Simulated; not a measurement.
# The band structure of MgCl₂

A single layer of MgCl₂ with a hexagonal cell, 2.8 Å from its lowest to its highest nuclei, with a = 3.625 Å in the plane. The plot shows bands computed with PBE (a plane-wave cutoff of 420 eV and 6 × 6 × 1 k-points). Dots are the computed points. Zero is the top of the valence band.

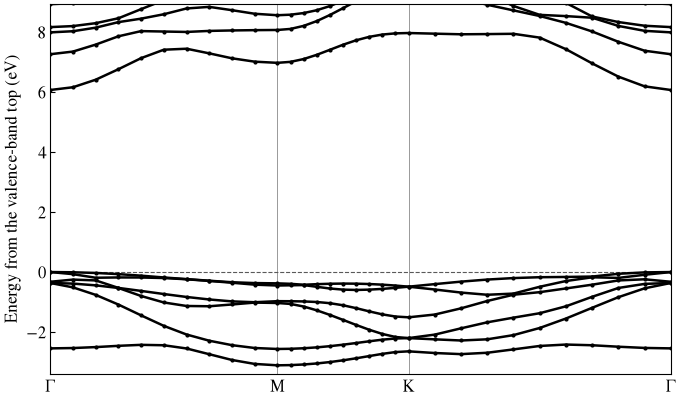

Both band edges lie at Γ on this path. The smallest gap on the path, 6.07 eV, is a vertical one to within 0.01 eV. The uppermost set of filled bands, six in number, spans 3.1 eV on these lines. Gaps from PBE tend to fall short of measured ones, often by a third or more.

| point | highest filled (eV) | lowest empty (eV) | difference (eV) |
| --- | --- | --- | --- |
| Γ | 0.00 | 6.07 | 6.07 |
| M | −0.38 | 6.98 | 7.36 |
| K | −0.49 | 7.97 | 8.46 |

Cost of the run (SCF and bands, PBE, MgCl2, 3 atoms, k-mesh 6×6×1, cutoff 420 eV): 2.6 s of wall time on 4 threads of Arm Neoverse V1, shared host.
